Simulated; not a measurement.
## Single-point calculation, with input and output: SmIn₃ (part 1 of 2)

System: SmIn₃ (8 atoms in the cell).
Method: DFT PBE, scalar-relativistic, plane waves, PAW.

The run did not end well. It belongs to a series of runs on one base structure; here: antiferromagnetic, doubled cell, propagation vector (0, 1/2, 1/2). Figures and captions count atoms from 1; the log counts them from 0 in places.

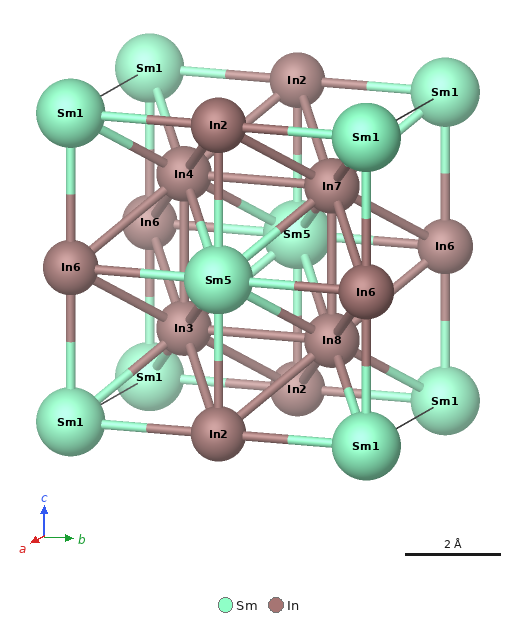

Figure 1. The structure (ball-and-stick view of the reduced cell, seen slightly off an axis; atoms are numbered from 1 in the order of the input). An atom can appear more than once, as a periodic image. Near neighbours in the periodic cell (some may lie outside the picture): Sm has 12 In at 3.35 Å; In has 8 In at 3.35 Å and 4 Sm at 3.35 Å.

**The input**
```yaml
crystal:
  lattice:
    - [4.7421255282, 0.0, 0.0]
    - [0.0, 4.7421255282, 4.7421255282]
    - [0.0, 0.0, 9.4842510564]
  atoms:
    - { symbol: Sm, position: [0.0, 0.0, 0.0], spin: 5.0 }
    - { symbol: In, position: [0.0, 0.5, 0.0] }
    - { symbol: In, position: [0.5, 0.5, 0.75] }
    - { symbol: In, position: [0.5, 0.0, 0.25] }
    - { symbol: Sm, position: [0.0, 0.0, 0.5], spin: -5.0 }
    - { symbol: In, position: [0.0, 0.5, 0.5] }
    - { symbol: In, position: [0.5, 0.5, 0.25] }
    - { symbol: In, position: [0.5, 0.0, 0.75] }
basis:
  ecutwfc: 420
  ecutrho_ratio: 4
kpoints:
  mp_grid: { grid: [8, 8, 4] }
hamiltonian:
  xc: pbe
scf:
  occupations: { method: gaussian, width: 0.05 }
output:
  forces: true
  stress: true
  eigenvalues: true
  populations: true
magnetization:
  spin_polarized: true
```

Machine: 2 threads of Arm Neoverse V1, 24 GiB of memory available, shared host.

Run as:
```bash
dft run input.yaml --threads 2 --pin off --max-ram 2662MiB --backend cpu --events-out ev --progress --plain --runs-dir out
```

**What the program printed**
```
Warning: where an SCF of this run starts from atoms to list the orders of its open shells, Sm (site 0, from 0) starts with 5.22 μB on its 4f shell, in the place of the 5.00 μB that the deck gives it: an open f shell starts with all that it can hold by Hund's first rule. To start from spheres of the given moment, type scf.initial_density.shell_occupations: []
Warning: where an SCF of this run starts from atoms to list the orders of its open shells, Sm (site 4, from 0) starts with -5.22 μB on its 4f shell, in the place of the -5.00 μB that the deck gives it: an open f shell starts with all that it can hold by Hund's first rule. To start from spheres of the given moment, type scf.initial_density.shell_occupations: []
Sm: projections on atomic orbitals take those of the free atom [Kr 4d10] 4f6 5s2 5p6 5d0 6s2, of charge +0.00 (hamiltonian.pseudopotentials.projection_atoms); the dataset's partial waves leave at most 1.0e-3 of an orbital's norm unspanned inside its sphere
Engine: dft, aarch64-unknown-linux-gnu
Pseudopotentials: kind: paw
Pseudopotential: Sm, paw, valence charge 16, recommended cutoff 420 eV (normal), Sm.paw
Pseudopotential: In, paw, valence charge 13, recommended cutoff 420 eV (normal), In.paw
Functional definition: PBE
  parameter kappa = 0.804
  parameter beta = 0.06672455060314922
  exchange = pbe_x(kappa = kappa, mu = beta*pi^2/3)
  correlation = pbe_c(beta = beta)
Crystal: 8 atoms, lattice volume = 213.280 Å³
Basis set: ecut = 420 eV, 4199 PW (Γ), exchange–correlation on 64×90×128 points (8 copies of the dense FFT grid, shifted against one another)
Bands: 72, of which v1, the nominal top of the filled ones, is band 55 counted from 1 (54 counted from 0)
Symmetry: 16 space group operations
Space group: P4/mmm (ITA 123), of the structure as read, at distance tolerance 6.0e-5 Å
Magnetic group: BNS 123.349 (UNI 1009), of the structure as read, at distance tolerance 6.0e-5 Å
k-points: 45 of 256
Non-local potential: Sm, projectors of the file, l = 0: 3, l = 1: 2, l = 2: 2, l = 3: 3
Non-local potential: In, projectors of the file, l = 0: 2, l = 1: 2, l = 2: 2, l = 3: 2
PAW form: soft (Blöchl's): semilocal exchange-correlation on the pseudo side does not see the compensation charge
PAW one-centre angular grid: Sm, 590 points (default); XC on 64 Gauss nodes
PAW one-centre angular grid: In, 590 points (default); XC on 64 Gauss nodes
Initial density: superposition of atomic densities (chi_scale 0.1, normalization cell, long waves kept (reshape's long-wave potential 0.00 eV rms))
Starting moments: Σ|m| = 10 μB on 2 of 8 sites
Starting magnetic order: antiferromagnet; a translation exchanges its spin sublattices: spin-degenerate at every k-point
Initial wavefunctions: pseudopotential atomic-orbital guess
Functional: x = pbe(κ = 0.804, μ = 0.2195149727645171), c = pbe(β = 0.06672455060314922)
SCF iter   1: F=—  HF=-50093.450692 eV  |F-HF|=—  |Δ(HF+E_count)|=         —  Δρ=2.71e-2 (↑2.71e-2 ↓2.71e-2)  dr2=1.24e1  dr2_m=4.64e-1  M=0.000 μB ∫|m|=11.769 μB  β_m=0.30  ethr=3.10e-3  ⟨swp⟩=6.1  Hψ=25678  notcnv=0  defer=1
Mixer restart at iter 1: flushing history
preconditioner: auto → Kerker (q_TF=auto, 2.443 Å⁻¹)  [metal: Δε(μ)=0.014 eV  Ē_g=11.335 eV  σ=0.050 eV  W_gap=0.16  n_scr=46 (ndim 8)  ℏωp=26.2 eV  f_vac=0.000  D(μ)=8.01/eV (n_scr^D=62)]
spin=Collinear: Kerker preconditioning applied to the charge; magnetization (m = ρ↑ − ρ↓) channel mixes plain (no charge-response kernel on spin).
SCF iter   2: F=—  HF=-50087.501841 eV  |F-HF|=—  |Δ(HF+E_count)|=    5.95e0  Δρ=1.70e-2 (↑1.70e-2 ↓1.70e-2)  dr2=5.87e0  dr2_m=1.55e-1  M=0.000 μB ∫|m|=11.778 μB  β_m=0.50  ethr=3.10e-3  ⟨swp⟩=3.5  Hψ=12251  notcnv=0  defer=702
SCF iter   3: F=—  HF=-50082.376097 eV  |F-HF|=—  |Δ(HF+E_count)|=    5.13e0  Δρ=7.63e-3 (↑7.63e-3 ↓7.63e-3)  dr2=1.07e0  dr2_m=2.90e-2  M=0.000 μB ∫|m|=11.987 μB  β_m=0.56  ethr=3.10e-3  ⟨swp⟩=4.0  Hψ=13196  notcnv=0  defer=1004
SCF iter   4: F=—  HF=-50079.645951 eV  |F-HF|=—  |Δ(HF+E_count)|=    2.73e0  Δρ=2.01e-3 (↑2.01e-3 ↓2.01e-3)  dr2=6.91e-2  dr2_m=7.98e-4  M=0.000 μB ∫|m|=12.160 μB  β_m=0.66  ethr=9.69e-4  ⟨swp⟩=3.6  Hψ=13315  notcnv=0  defer=1010
SCF iter   5: F=—  HF=-50079.323729 eV  |F-HF|=—  |Δ(HF+E_count)|=   3.22e-1  Δρ=8.00e-4 (↑7.99e-4 ↓8.00e-4)  dr2=4.87e-3  dr2_m=7.44e-5  M=0.000 μB ∫|m|=12.213 μB  β_m=0.83  ethr=6.28e-5  ⟨swp⟩=3.3  Hψ=13200  notcnv=0  defer=970
SCF iter   6: F=—  HF=-50079.319507 eV  |F-HF|=—  |Δ(HF+E_count)|=         —  Δρ=4.57e-3 (↑4.57e-3 ↓4.57e-3)  dr2=1.52e-2  dr2_m=2.04e-2  M=0.000 μB ∫|m|=12.198 μB  β_m=0.83  ethr=4.43e-6  ⟨swp⟩=2.0  Hψ=11653  notcnv=0  defer=970
Mixer restart at iter 6: flushing history
SCF iter   7: F=—  HF=-50079.374376 eV  |F-HF|=—  |Δ(HF+E_count)|=         —  Δρ=5.98e-3 (↑5.98e-3 ↓5.62e-3)  dr2=1.47e-1  dr2_m=3.33e-2  M=-0.006 μB ∫|m|=12.016 μB  β_m=0.83  ethr=4.43e-6  ⟨swp⟩=3.0  Hψ=12268  notcnv=0  defer=970
Mixer restart at iter 7: flushing history
SCF iter   8: F=—  HF=-50079.376649 eV  |F-HF|=—  |Δ(HF+E_count)|=         —  Δρ=4.90e-3 (↑4.90e-3 ↓4.54e-3)  dr2=7.28e-2  dr2_m=2.26e-2  M=-0.001 μB ∫|m|=12.122 μB  β_m=0.83  ethr=4.43e-6  ⟨swp⟩=4.3  Hψ=19493  notcnv=0  defer=925
Mixer restart at iter 8: flushing history
SCF iter   9: F=—  HF=-50079.416441 eV  |F-HF|=—  |Δ(HF+E_count)|=   3.98e-2  Δρ=3.34e-3 (↑3.34e-3 ↓3.08e-3)  dr2=4.07e-2  dr2_m=9.57e-3  M=-0.003 μB ∫|m|=12.084 μB  β_m=0.64  ethr=4.43e-6  ⟨swp⟩=4.9  Hψ=18967  notcnv=0  defer=920
SCF iter  10: F=—  HF=-50079.369741 eV  |F-HF|=—  |Δ(HF+E_count)|=   4.67e-2  Δρ=9.36e-4 (↑9.36e-4 ↓8.12e-4)  dr2=2.79e-3  dr2_m=7.77e-4  M=-0.000 μB ∫|m|=12.118 μB  β_m=0.82  ethr=4.43e-6  ⟨swp⟩=3.2  Hψ=13967  notcnv=0  defer=914
SCF iter  11: F=—  HF=-50079.376242 eV  |F-HF|=—  |Δ(HF+E_count)|=   6.50e-3  Δρ=4.07e-4 (↑2.67e-4 ↓4.07e-4)  dr2=1.35e-3  dr2_m=7.18e-5  M=0.000 μB ∫|m|=12.148 μB  β_m=0.91  ethr=2.53e-6  ⟨swp⟩=2.3  Hψ=12257  notcnv=0  defer=906
SCF iter  12: F=—  HF=-50079.376457 eV  |F-HF|=—  |Δ(HF+E_count)|=   2.16e-4  Δρ=4.17e-4 (↑4.17e-4 ↓1.39e-4)  dr2=6.08e-4  dr2_m=8.64e-5  M=0.001 μB ∫|m|=12.151 μB  β_m=0.80  ethr=1.23e-6  ⟨swp⟩=2.0  Hψ=11757  notcnv=0  defer=906
SCF iter  13: F=—  HF=-50079.376567 eV  |F-HF|=—  |Δ(HF+E_count)|=   1.10e-4  Δρ=2.26e-4 (↑1.19e-4 ↓2.26e-4)  dr2=1.86e-4  dr2_m=3.12e-5  M=-0.001 μB ∫|m|=12.153 μB  β_m=0.75  ethr=5.53e-7  ⟨swp⟩=2.0  Hψ=11625  notcnv=0  defer=906
SCF iter  14: F=—  HF=-50079.376727 eV  |F-HF|=—  |Δ(HF+E_count)|=   1.59e-4  Δρ=1.77e-5 (↑1.73e-5 ↓1.77e-5)  dr2=9.79e-7  dr2_m=2.76e-7  M=-0.001 μB ∫|m|=12.158 μB  β_m=0.87  ethr=1.69e-7  ⟨swp⟩=2.2  Hψ=11760  notcnv=0  defer=906
SCF iter  15: F=—  HF=-50079.381565 eV  |F-HF|=—  |Δ(HF+E_count)|=   4.84e-3  Δρ=1.80e-5 (↑1.16e-5 ↓1.80e-5)  dr2=2.03e-6  dr2_m=1.56e-7  M=-0.000 μB ∫|m|=12.158 μB  β_m=0.87  ethr=8.90e-10  ⟨swp⟩=3.0  Hψ=16081  notcnv=0  defer=906
SCF iter  16: F=—  HF=-50079.381565 eV  |F-HF|=—  |Δ(HF+E_count)|=   6.00e-7  Δρ=1.09e-5 (↑8.95e-6 ↓1.09e-5)  dr2=8.56e-7  dr2_m=6.75e-8  M=-0.000 μB ∫|m|=12.158 μB  β_m=0.94  ethr=8.90e-10  ⟨swp⟩=2.0  Hψ=11449  notcnv=0  defer=906
SCF iter  17: F=—  HF=-50079.381566 eV  |F-HF|=—  |Δ(HF+E_count)|=   7.37e-7  Δρ=5.14e-6 (↑4.58e-6 ↓5.14e-6)  dr2=1.38e-7  dr2_m=1.68e-8  M=0.000 μB ∫|m|=12.158 μB  β_m=0.97  ethr=7.78e-10  ⟨swp⟩=2.4  Hψ=11547  notcnv=0  defer=906
SCF iter  18: F=—  HF=-50079.381566 eV  |F-HF|=—  |Δ(HF+E_count)|=   2.76e-7  Δρ=4.36e-6 (↑4.36e-6 ↓3.92e-6)  dr2=1.32e-7  dr2_m=1.06e-8  M=0.000 μB ∫|m|=12.158 μB  β_m=0.98  ethr=1.25e-10  ⟨swp⟩=2.0  Hψ=11484  notcnv=0  defer=906
SCF iter  19: F=—  HF=-50079.381566 eV  |F-HF|=—  |Δ(HF+E_count)|=   1.50e-7  Δρ=5.51e-6 (↑5.51e-6 ↓2.72e-6)  dr2=1.77e-7  dr2_m=1.35e-8  M=0.000 μB ∫|m|=12.158 μB  β_m=0.99  ethr=1.20e-10  ⟨swp⟩=2.4  Hψ=11480  notcnv=0  defer=906
SCF iter  20: F=—  HF=-50079.381566 eV  |F-HF|=—  |Δ(HF+E_count)|=   4.88e-8  Δρ=2.62e-6 (↑1.25e-6 ↓2.62e-6)  dr2=4.12e-8  dr2_m=2.88e-9  M=0.000 μB ∫|m|=12.158 μB  β_m=1.00  ethr=1.20e-10  ⟨swp⟩=2.0  Hψ=11455  notcnv=0  defer=906
SCF iter  21: F=—  HF=-50079.381566 eV  |F-HF|=—  |Δ(HF+E_count)|=   5.95e-9  Δρ=1.04e-6 (↑1.04e-6 ↓6.29e-7)  dr2=4.07e-9  dr2_m=6.56e-10  M=0.000 μB ∫|m|=12.158 μB  β_m=0.98  ethr=3.74e-11  ⟨swp⟩=2.1  Hψ=11432  notcnv=0  defer=906
SCF iter  22: F=—  HF=-50079.381566 eV  |F-HF|=—  |Δ(HF+E_count)|=   1.29e-9  Δρ=2.33e-7 (↑1.74e-7 ↓2.33e-7)  dr2=1.86e-10  dr2_m=3.95e-11  M=0.000 μB ∫|m|=12.158 μB  β_m=0.99  ethr=3.70e-12  ⟨swp⟩=2.1  Hψ=11529  notcnv=0  defer=906
SCF iter  23: F=—  HF=-50079.381566 eV  |F-HF|=—  |Δ(HF+E_count)|=  1.60e-10  Δρ=5.27e-8 (↑5.27e-8 ↓4.94e-8)  dr2=9.85e-12  dr2_m=1.90e-12  M=0.000 μB ∫|m|=12.158 μB  β_m=1.00  ethr=1.00e-12  ⟨swp⟩=2.0  Hψ=11430  notcnv=0  defer=906
SCF iter  24: F=—  HF=-50079.381566 eV  |F-HF|=—  |Δ(HF+E_count)|=  3.64e-11  Δρ=8.92e-8 (↑4.39e-8 ↓8.92e-8)  dr2=3.01e-11  dr2_m=4.33e-12  M=0.000 μB ∫|m|=12.158 μB  β_m=0.86  ethr=1.00e-12  ⟨swp⟩=1.1  Hψ=6493  notcnv=0  defer=906
SCF iter  25: F=—  HF=-50079.381566 eV  |F-HF|=—  |Δ(HF+E_count)|=  7.28e-12  Δρ=8.08e-8 (↑3.53e-8 ↓8.08e-8)  dr2=2.45e-11  dr2_m=3.57e-12  M=0.000 μB ∫|m|=12.158 μB  β_m=0.93  ethr=1.00e-12  ⟨swp⟩=1.0  Hψ=6481  notcnv=0  defer=906
SCF iter  26: F=-50079.381566 eV  HF=-50079.381566 eV  |F-HF|=8.66e-9  |Δ(HF+E_count)|=  5.09e-11  Δρ=1.22e-6 (↑1.14e-6 ↓1.22e-6)  dr2=8.35e-9  dr2_m=1.36e-9  M=-0.000 μB ∫|m|=12.158 μB  ethr=1.00e-12  ⟨swp⟩=11.0  Hψ=27299  notcnv=0
SCF 1 converged in 26 iterations: F = -50079.381566 eV  dr2 = 8.35e-9
  greatest PAW one-centre occupation: 0.989 electrons in one spin orbital (limit 2), on the Sm atom at site 4 (counted from 0), in its partial waves of l = 0
Symmetry: 8 space group operations
k-points: 65 of 256
```

Run time: the PBE single point behind this (8 atoms in its input) was stopped at its time limit after 5.6 min of wall time on 2 threads of Arm Neoverse V1. The machine was shared, so the time is rough. The program was a development build.
